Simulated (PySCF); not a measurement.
```xyz
7

N     0.7728   -0.3367   -0.3414
C    -0.4153    0.2904    0.0270
F    -1.3507    0.0869   -0.8985
F    -0.2200    1.5993    0.1701
F    -0.9412   -0.1409    1.1964
H     0.6423   -1.3331   -0.4874
H     1.5120   -0.1660    0.3337
```

Geometry: PBE0-D3(BJ)/def2-SVP.

The calculation used PBE0/pcSseg-1, SCF density, gas phase, non-relativistic in PySCF.

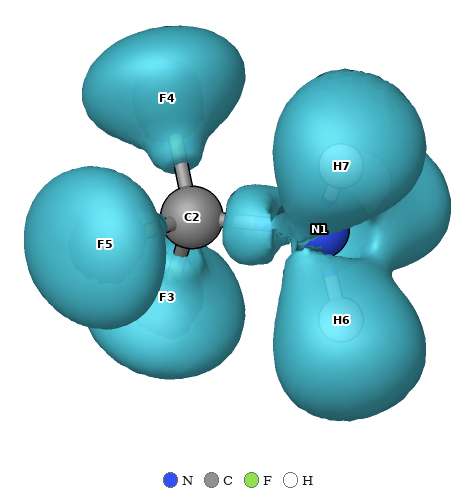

CH2F3N (SMILES NC(F)(F)F). Isosurface of the electron localisation function at 0.75 (cyan), seen at a tilt. Only the valence region is drawn (cores and ρ < 0.01 e/Å³ removed).

> What do the ELF domains correspond to?

At this value the surface marks out three regions on F in which the atom's valence shell and bonds are merged and one joined region spread over several atoms (H, N), in which their bonds and any lone pairs are merged.

Values along some short contacts:
C–F (1.33 Å): the ELF peaks at about 0.85 between the atoms, as expected for a polar covalent bond. C–N (1.39 Å): the ELF peaks at about 0.95 between the atoms (localised, covalent bonding).

Cost: the PBE0/pcSseg-1 NMR shielding run behind this (7 atoms in its input) took 7.3 s (wall time) on one thread (processor not recorded).
